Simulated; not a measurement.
# Run report: AlN$_{2}$H$_{5}$BrCl, molecular dynamics (part 1 of 3)

AlN$_{2}$H$_{5}$BrCl, computed with RHF/def2-SVP.

It belongs to a series of runs on one base structure; here: dynamics from the highest image of the converged band. Figures and captions count atoms from 1; the log counts them from 0 in places.

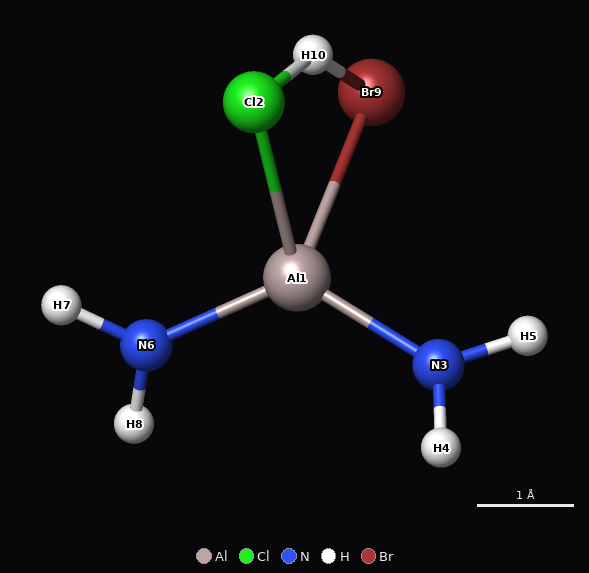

Figure 1. The structure as given in the input (ball-and-stick view, seen at a tilt; atoms are numbered from 1 in the order of the input). Sticks mark near contacts. Bond lengths as drawn: Al–Br 2.57 Å, Al–Cl 2.34 Å, Al–N 1.76 Å, Br–H 1.69 Å, Cl–H 1.59 Å and H–N 1.00 Å.

**Results in brief**

| quantity | value |
| --- | --- |
| outcome | finished |
| mean temperature over the second half | 806 K |
| trajectory | 200 steps, 100 fs |
| ensemble | nve |
| temperature in the input | 300.0 K |
| time step | 0.5 fs |
| potential energy (last step) | −92115.3877 eV |
| mean-field energy (last step) | −92115.3877 eV |
| largest force (length of the vector) (last step) | 1.598 eV/Å |
| hardware | 2 threads of Arm Neoverse V2, 24 GiB of memory available, shared host |
| wall time | 5.5 min (CPU time 11 min) |
| peak memory | 0.29 GiB |

So short a trajectory is not equilibrated.

**The input**
```yaml
crystal:
  periodic: [false, false, false]
  atoms:
    - { symbol: Al, position_ang: [0.016769, 0.357216, -0.132731] }
    - { symbol: Cl, position_ang: [-0.167483, -0.113818, 2.153361] }
    - { symbol: "N", position_ang: [1.588083, 0.094779, -0.889893] }
    - { symbol: H, position_ang: [1.822331, -0.72118, -1.422196] }
    - { symbol: H, position_ang: [2.396294, 0.673289, -0.770599] }
    - { symbol: "N", position_ang: [-1.538131, -0.092828, -0.832813] }
    - { symbol: H, position_ang: [-2.360486, -0.329321, -0.312761] }
    - { symbol: H, position_ang: [-1.756036, -0.022525, -1.808164] }
    - { symbol: Br, position_ang: [0.189269, 2.732655, 0.845845] }
    - { symbol: H, position_ang: [-0.000112, 1.449032, 1.926754] }
basis:
  gaussian: { orbitals: def2-SVP }
hamiltonian:
  xc: hf
md:
  timestep: 0.5
  n_steps: 200
  ensemble: nve
  temperature: 300.0
  initial_velocities: maxwell_boltzmann
  seed: 4704
```

Command:
```bash
dft run input.yaml --threads 2 --pin off --max-ram 3072MiB --backend cpu --events-out ev --progress --plain --runs-dir out
```

**The program's output**
```
Engine: dft, aarch64-unknown-linux-gnu
Functional definition: HF
  exchange = exact_x
  correlation = 0
1259 factors; integrals over basis functions are off by at most 4.8e-4 eV
mean field evaluation 1: about -92110.4017 eV, gradient 4.4e1 eV
mean field evaluation 2: about -92110.4587 eV, gradient 4.4e1 eV
mean field evaluation 4: about -92114.7044 eV, gradient 2.5e0 eV
mean field evaluation 8: about -92114.7375 eV, gradient 1.6e-1 eV
mean field -92114.73765578 eV, -3385.1541712384 hartree, gradient 3.0e-5 eV, S^2 0.000000; 0 other end points of the search recorded, 0 dependent functions left out
the calculation of the forces begins
reference -92114.73765578 eV, -3385.1541712384 hartree; 42, 42 occupied and 79, 79 virtual orbitals, 1259 factors
md step     0: t =     0.00 fs  T =   300.0 K  F+E_penalty+E_count = -92114.73765578 eV  E_kin = 0.310224 eV  conserved = -92114.42743179 eV  (36 SCF iters)
these checks for a lower state are left out or cut short: starts, cluster_reference, orbital_swaps, neighbouring_geometries, increment
1259 factors; integrals over basis functions are off by at most 4.8e-4 eV
mean field evaluation 16: about -92114.7319 eV, gradient 2.5e-4 eV
mean field -92114.73185229 eV, -3385.1539579640 hartree, gradient 2.1e-5 eV, S^2 0.000000; 0 other end points of the search recorded, 0 dependent functions left out
the calculation of the forces begins
reference -92114.73185229 eV, -3385.1539579640 hartree; 42, 42 occupied and 79, 79 virtual orbitals, 1259 factors
md step     1: t =     0.50 fs  T =   294.6 K  F+E_penalty+E_count = -92114.73185229 eV  E_kin = 0.304598 eV  conserved = -92114.42725464 eV  (35 SCF iters)
[... from here on the SCF iterations and repeated set-up lines of each step are left out, up to the last step ...]
md step     2: t =     1.00 fs  T =   280.3 K  F+E_penalty+E_count = -92114.71676339 eV  E_kin = 0.289885 eV  conserved = -92114.42687881 eV  (35 SCF iters)
md step     3: t =     1.50 fs  T =   262.7 K  F+E_penalty+E_count = -92114.69810655 eV  E_kin = 0.271610 eV  conserved = -92114.42649621 eV  (27 SCF iters)
md step     4: t =     2.00 fs  T =   247.1 K  F+E_penalty+E_count = -92114.68178208 eV  E_kin = 0.255503 eV  conserved = -92114.42627884 eV  (26 SCF iters)
md step     5: t =     2.50 fs  T =   236.8 K  F+E_penalty+E_count = -92114.67119933 eV  E_kin = 0.244897 eV  conserved = -92114.42630253 eV  (26 SCF iters)
md step     6: t =     3.00 fs  T =   231.6 K  F+E_penalty+E_count = -92114.66606203 eV  E_kin = 0.239536 eV  conserved = -92114.42652606 eV  (26 SCF iters)
md step     7: t =     3.50 fs  T =   228.4 K  F+E_penalty+E_count = -92114.66296455 eV  E_kin = 0.236138 eV  conserved = -92114.42682643 eV  (27 SCF iters)
md step     8: t =     4.00 fs  T =   222.6 K  F+E_penalty+E_count = -92114.65728782 eV  E_kin = 0.230229 eV  conserved = -92114.42705924 eV  (26 SCF iters)
md step     9: t =     4.50 fs  T =   211.2 K  F+E_penalty+E_count = -92114.64547183 eV  E_kin = 0.218362 eV  conserved = -92114.42711001 eV  (26 SCF iters)
md step    10: t =     5.00 fs  T =   193.3 K  F+E_penalty+E_count = -92114.62682014 eV  E_kin = 0.199887 eV  conserved = -92114.42693307 eV  (27 SCF iters)
md step    11: t =     5.50 fs  T =   171.8 K  F+E_penalty+E_count = -92114.60418651 eV  E_kin = 0.177604 eV  conserved = -92114.42658254 eV  (27 SCF iters)
md step    12: t =     6.00 fs  T =   151.7 K  F+E_penalty+E_count = -92114.58305988 eV  E_kin = 0.156840 eV  conserved = -92114.42621985 eV  (27 SCF iters)
md step    13: t =     6.50 fs  T =   138.3 K  F+E_penalty+E_count = -92114.56902871 eV  E_kin = 0.142979 eV  conserved = -92114.42604974 eV  (27 SCF iters)
md step    14: t =     7.00 fs  T =   133.9 K  F+E_penalty+E_count = -92114.56467127 eV  E_kin = 0.138483 eV  conserved = -92114.42618854 eV  (26 SCF iters)
md step    15: t =     7.50 fs  T =   136.6 K  F+E_penalty+E_count = -92114.56784038 eV  E_kin = 0.141276 eV  conserved = -92114.42656396 eV  (27 SCF iters)
md step    16: t =     8.00 fs  T =   141.0 K  F+E_penalty+E_count = -92114.57277429 eV  E_kin = 0.145820 eV  conserved = -92114.42695383 eV  (27 SCF iters)
md step    17: t =     8.50 fs  T =   141.5 K  F+E_penalty+E_count = -92114.57345086 eV  E_kin = 0.146313 eV  conserved = -92114.42713752 eV  (27 SCF iters)
md step    18: t =     9.00 fs  T =   135.3 K  F+E_penalty+E_count = -92114.56695507 eV  E_kin = 0.139925 eV  conserved = -92114.42703035 eV  (28 SCF iters)
md step    19: t =     9.50 fs  T =   123.9 K  F+E_penalty+E_count = -92114.55482514 eV  E_kin = 0.128112 eV  conserved = -92114.42671269 eV  (27 SCF iters)
md step    20: t =    10.00 fs  T =   111.7 K  F+E_penalty+E_count = -92114.54187635 eV  E_kin = 0.115513 eV  conserved = -92114.42636297 eV  (27 SCF iters)
md step    21: t =    10.50 fs  T =   103.8 K  F+E_penalty+E_count = -92114.53348276 eV  E_kin = 0.107331 eV  conserved = -92114.42615223 eV  (28 SCF iters)
md step    22: t =    11.00 fs  T =   103.2 K  F+E_penalty+E_count = -92114.53292807 eV  E_kin = 0.106768 eV  conserved = -92114.42616024 eV  (27 SCF iters)
md step    23: t =    11.50 fs  T =   110.0 K  F+E_penalty+E_count = -92114.54013142 eV  E_kin = 0.113779 eV  conserved = -92114.42635287 eV  (27 SCF iters)
md step    24: t =    12.00 fs  T =   121.4 K  F+E_penalty+E_count = -92114.55212804 eV  E_kin = 0.125507 eV  conserved = -92114.42662098 eV  (28 SCF iters)
md step    25: t =    12.50 fs  T =   133.4 K  F+E_penalty+E_count = -92114.56475229 eV  E_kin = 0.137911 eV  conserved = -92114.42684109 eV  (36 SCF iters)
md step    26: t =    13.00 fs  T =   142.8 K  F+E_penalty+E_count = -92114.57459891 eV  E_kin = 0.147680 eV  conserved = -92114.42691930 eV  (28 SCF iters)
md step    27: t =    13.50 fs  T =   148.7 K  F+E_penalty+E_count = -92114.58054111 eV  E_kin = 0.153728 eV  conserved = -92114.42681262 eV  (28 SCF iters)
md step    28: t =    14.00 fs  T =   152.7 K  F+E_penalty+E_count = -92114.58440099 eV  E_kin = 0.157853 eV  conserved = -92114.42654842 eV  (27 SCF iters)
md step    29: t =    14.50 fs  T =   158.8 K  F+E_penalty+E_count = -92114.59046045 eV  E_kin = 0.164219 eV  conserved = -92114.42624100 eV  (33 SCF iters)
md step    30: t =    15.00 fs  T =   171.7 K  F+E_penalty+E_count = -92114.60361908 eV  E_kin = 0.177548 eV  conserved = -92114.42607066 eV  (34 SCF iters)
md step    31: t =    15.50 fs  T =   193.8 K  F+E_penalty+E_count = -92114.62662781 eV  E_kin = 0.200437 eV  conserved = -92114.42619072 eV  (35 SCF iters)
md step    32: t =    16.00 fs  T =   223.6 K  F+E_penalty+E_count = -92114.65782238 eV  E_kin = 0.231211 eV  conserved = -92114.42661162 eV  (33 SCF iters)
md step    33: t =    16.50 fs  T =   255.2 K  F+E_penalty+E_count = -92114.69103361 eV  E_kin = 0.263861 eV  conserved = -92114.42717309 eV  (32 SCF iters)
md step    34: t =    17.00 fs  T =   280.9 K  F+E_penalty+E_count = -92114.71807638 eV  E_kin = 0.290442 eV  conserved = -92114.42763469 eV  (33 SCF iters)
md step    35: t =    17.50 fs  T =   294.6 K  F+E_penalty+E_count = -92114.73242068 eV  E_kin = 0.304605 eV  conserved = -92114.42781536 eV  (32 SCF iters)
md step    36: t =    18.00 fs  T =   294.3 K  F+E_penalty+E_count = -92114.73197932 eV  E_kin = 0.304313 eV  conserved = -92114.42766647 eV  (32 SCF iters)
md step    37: t =    18.50 fs  T =   283.0 K  F+E_penalty+E_count = -92114.71985678 eV  E_kin = 0.292600 eV  conserved = -92114.42725660 eV  (32 SCF iters)
md step    38: t =    19.00 fs  T =   267.4 K  F+E_penalty+E_count = -92114.70320601 eV  E_kin = 0.276483 eV  conserved = -92114.42672312 eV  (33 SCF iters)
md step    39: t =    19.50 fs  T =   256.0 K  F+E_penalty+E_count = -92114.69095198 eV  E_kin = 0.264717 eV  conserved = -92114.42623489 eV  (33 SCF iters)
md step    40: t =    20.00 fs  T =   256.3 K  F+E_penalty+E_count = -92114.69103489 eV  E_kin = 0.265066 eV  conserved = -92114.42596870 eV  (33 SCF iters)
md step    41: t =    20.50 fs  T =   272.3 K  F+E_penalty+E_count = -92114.70766328 eV  E_kin = 0.281605 eV  conserved = -92114.42605782 eV  (33 SCF iters)
md step    42: t =    21.00 fs  T =   302.6 K  F+E_penalty+E_count = -92114.73940668 eV  E_kin = 0.312902 eV  conserved = -92114.42650463 eV  (33 SCF iters)
md step    43: t =    21.50 fs  T =   340.6 K  F+E_penalty+E_count = -92114.77933369 eV  E_kin = 0.352199 eV  conserved = -92114.42713460 eV  (33 SCF iters)
md step    44: t =    22.00 fs  T =   377.2 K  F+E_penalty+E_count = -92114.81773670 eV  E_kin = 0.390066 eV  conserved = -92114.42767024 eV  (33 SCF iters)
md step    45: t =    22.50 fs  T =   404.6 K  F+E_penalty+E_count = -92114.84630295 eV  E_kin = 0.418412 eV  conserved = -92114.42789142 eV  (33 SCF iters)
md step    46: t =    23.00 fs  T =   419.3 K  F+E_penalty+E_count = -92114.86138687 eV  E_kin = 0.433620 eV  conserved = -92114.42776651 eV  (33 SCF iters)
md step    47: t =    23.50 fs  T =   422.6 K  F+E_penalty+E_count = -92114.86447929 eV  E_kin = 0.437018 eV  conserved = -92114.42746156 eV  (33 SCF iters)
md step    48: t =    24.00 fs  T =   418.3 K  F+E_penalty+E_count = -92114.85975872 eV  E_kin = 0.432541 eV  conserved = -92114.42721746 eV  (35 SCF iters)
md step    49: t =    24.50 fs  T =   409.4 K  F+E_penalty+E_count = -92114.85056264 eV  E_kin = 0.423391 eV  conserved = -92114.42717188 eV  (33 SCF iters)
md step    50: t =    25.00 fs  T =   396.6 K  F+E_penalty+E_count = -92114.83739770 eV  E_kin = 0.410137 eV  conserved = -92114.42726051 eV  (33 SCF iters)
md step    51: t =    25.50 fs  T =   378.7 K  F+E_penalty+E_count = -92114.81890217 eV  E_kin = 0.391616 eV  conserved = -92114.42728580 eV  (33 SCF iters)
md step    52: t =    26.00 fs  T =   355.6 K  F+E_penalty+E_count = -92114.79476643 eV  E_kin = 0.367681 eV  conserved = -92114.42708520 eV  (34 SCF iters)
md step    53: t =    26.50 fs  T =   330.2 K  F+E_penalty+E_count = -92114.76814570 eV  E_kin = 0.341491 eV  conserved = -92114.42665499 eV  (34 SCF iters)
md step    54: t =    27.00 fs  T =   309.0 K  F+E_penalty+E_count = -92114.74570737 eV  E_kin = 0.319558 eV  conserved = -92114.42614917 eV  (27 SCF iters)
md step    55: t =    27.50 fs  T =   299.3 K  F+E_penalty+E_count = -92114.73528944 eV  E_kin = 0.309509 eV  conserved = -92114.42578016 eV  (27 SCF iters)
md step    56: t =    28.00 fs  T =   306.5 K  F+E_penalty+E_count = -92114.74267980 eV  E_kin = 0.316941 eV  conserved = -92114.42573854 eV  (28 SCF iters)
md step    57: t =    28.50 fs  T =   331.8 K  F+E_penalty+E_count = -92114.76906056 eV  E_kin = 0.343068 eV  conserved = -92114.42599285 eV  (33 SCF iters)
md step    58: t =    29.00 fs  T =   371.4 K  F+E_penalty+E_count = -92114.81057893 eV  E_kin = 0.384056 eV  conserved = -92114.42652265 eV  (33 SCF iters)
md step    59: t =    29.50 fs  T =   417.6 K  F+E_penalty+E_count = -92114.85910066 eV  E_kin = 0.431871 eV  conserved = -92114.42722990 eV  (32 SCF iters)
md step    60: t =    30.00 fs  T =   460.2 K  F+E_penalty+E_count = -92114.90390199 eV  E_kin = 0.475901 eV  conserved = -92114.42800092 eV  (33 SCF iters)
md step    61: t =    30.50 fs  T =   488.3 K  F+E_penalty+E_count = -92114.93366460 eV  E_kin = 0.504983 eV  conserved = -92114.42868190 eV  (32 SCF iters)
md step    62: t =    31.00 fs  T =   493.2 K  F+E_penalty+E_count = -92114.93906740 eV  E_kin = 0.510024 eV  conserved = -92114.42904298 eV  (32 SCF iters)
md step    63: t =    31.50 fs  T =   471.5 K  F+E_penalty+E_count = -92114.91634397 eV  E_kin = 0.487532 eV  conserved = -92114.42881230 eV  (32 SCF iters)
md step    64: t =    32.00 fs  T =   428.7 K  F+E_penalty+E_count = -92114.87113204 eV  E_kin = 0.443287 eV  conserved = -92114.42784545 eV  (33 SCF iters)
md step    65: t =    32.50 fs  T =   380.7 K  F+E_penalty+E_count = -92114.82002009 eV  E_kin = 0.393628 eV  conserved = -92114.42639161 eV  (32 SCF iters)
md step    66: t =    33.00 fs  T =   349.0 K  F+E_penalty+E_count = -92114.78611705 eV  E_kin = 0.360927 eV  conserved = -92114.42518993 eV  (33 SCF iters)
md step    67: t =    33.50 fs  T =   350.8 K  F+E_penalty+E_count = -92114.78781095 eV  E_kin = 0.362756 eV  conserved = -92114.42505531 eV  (26 SCF iters)
md step    68: t =    34.00 fs  T =   387.7 K  F+E_penalty+E_count = -92114.82703858 eV  E_kin = 0.400899 eV  conserved = -92114.42613957 eV  (33 SCF iters)
md step    69: t =    34.50 fs  T =   444.5 K  F+E_penalty+E_count = -92114.88734151 eV  E_kin = 0.459632 eV  conserved = -92114.42770914 eV  (33 SCF iters)
md step    70: t =    35.00 fs  T =   498.7 K  F+E_penalty+E_count = -92114.94454067 eV  E_kin = 0.515737 eV  conserved = -92114.42880338 eV  (35 SCF iters)
md step    71: t =    35.50 fs  T =   533.7 K  F+E_penalty+E_count = -92114.98087816 eV  E_kin = 0.551883 eV  conserved = -92114.42899483 eV  (32 SCF iters)
md step    72: t =    36.00 fs  T =   544.8 K  F+E_penalty+E_count = -92114.99183188 eV  E_kin = 0.563339 eV  conserved = -92114.42849306 eV  (33 SCF iters)
md step    73: t =    36.50 fs  T =   537.5 K  F+E_penalty+E_count = -92114.98360293 eV  E_kin = 0.555844 eV  conserved = -92114.42775853 eV  (33 SCF iters)
md step    74: t =    37.00 fs  T =   521.6 K  F+E_penalty+E_count = -92114.96651751 eV  E_kin = 0.539383 eV  conserved = -92114.42713467 eV  (33 SCF iters)
md step    75: t =    37.50 fs  T =   505.8 K  F+E_penalty+E_count = -92114.94978248 eV  E_kin = 0.523048 eV  conserved = -92114.42673484 eV  (33 SCF iters)
md step    76: t =    38.00 fs  T =   496.1 K  F+E_penalty+E_count = -92114.93953548 eV  E_kin = 0.513021 eV  conserved = -92114.42651434 eV  (33 SCF iters)
md step    77: t =    38.50 fs  T =   496.0 K  F+E_penalty+E_count = -92114.93931450 eV  E_kin = 0.512929 eV  conserved = -92114.42638519 eV  (28 SCF iters)
md step    78: t =    39.00 fs  T =   507.7 K  F+E_penalty+E_count = -92114.95128562 eV  E_kin = 0.524995 eV  conserved = -92114.42629065 eV  (26 SCF iters)
md step    79: t =    39.50 fs  T =   532.6 K  F+E_penalty+E_count = -92114.97704221 eV  E_kin = 0.550801 eV  conserved = -92114.42624114 eV  (27 SCF iters)
md step    80: t =    40.00 fs  T =   571.6 K  F+E_penalty+E_count = -92115.01738555 eV  E_kin = 0.591059 eV  conserved = -92114.42632700 eV  (34 SCF iters)
md step    81: t =    40.50 fs  T =   623.0 K  F+E_penalty+E_count = -92115.07090461 eV  E_kin = 0.644205 eV  conserved = -92114.42669915 eV  (33 SCF iters)
md step    82: t =    41.00 fs  T =   681.1 K  F+E_penalty+E_count = -92115.13176275 eV  E_kin = 0.704288 eV  conserved = -92114.42747468 eV  (33 SCF iters)
md step    83: t =    41.50 fs  T =   734.6 K  F+E_penalty+E_count = -92115.18818710 eV  E_kin = 0.759610 eV  conserved = -92114.42857661 eV  (32 SCF iters)
md step    84: t =    42.00 fs  T =   768.2 K  F+E_penalty+E_count = -92115.22401201 eV  E_kin = 0.794398 eV  conserved = -92114.42961408 eV  (33 SCF iters)
md step    85: t =    42.50 fs  T =   768.7 K  F+E_penalty+E_count = -92115.22486405 eV  E_kin = 0.794905 eV  conserved = -92114.42995893 eV  (32 SCF iters)
```
